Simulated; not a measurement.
# Layer-resolved density of states of 1T-MgI₂ bilayer

The density of states of 1T-MgI₂ bilayer, projected onto the atoms of each layer (PBE-D3(BJ), 12 × 12 k-points in the plane). Symbols along the top name the layers, the dashed line is the valence edge. The brightest or darkest 1 % of values share one colour.

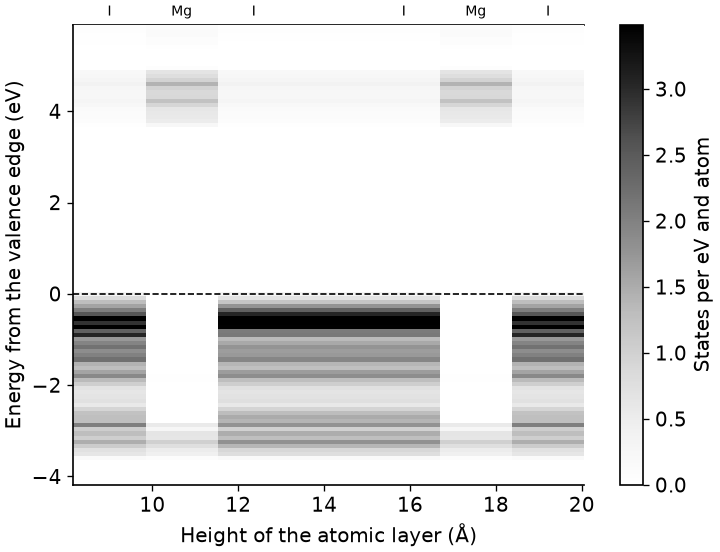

On this mesh of k-points the gap is 3.60 eV, and no layer has states in it. In the top 1 eV of the valence band the I layers at 9.0, 12.4, 15.9 and 19.2 Å have the most states per atom (2.20 per eV), in the lowest 1 eV of the conduction band the Mg layers at 10.7 and 17.5 Å (0.74). Only some of the empty bands were computed, so the map stops below the last of them and may lack states near its top. Spin–orbit coupling is left out. The sheet is a model: the run doesn't tell whether it can be made.

Cost of the run (SCF, bands and DOS, PBE-D3(BJ), MgI2, 6 atoms, k-mesh 12×12×1, cutoff 420 eV): 31 s of wall time on 4 threads of Intel Xeon at 2.70GHz, shared host.
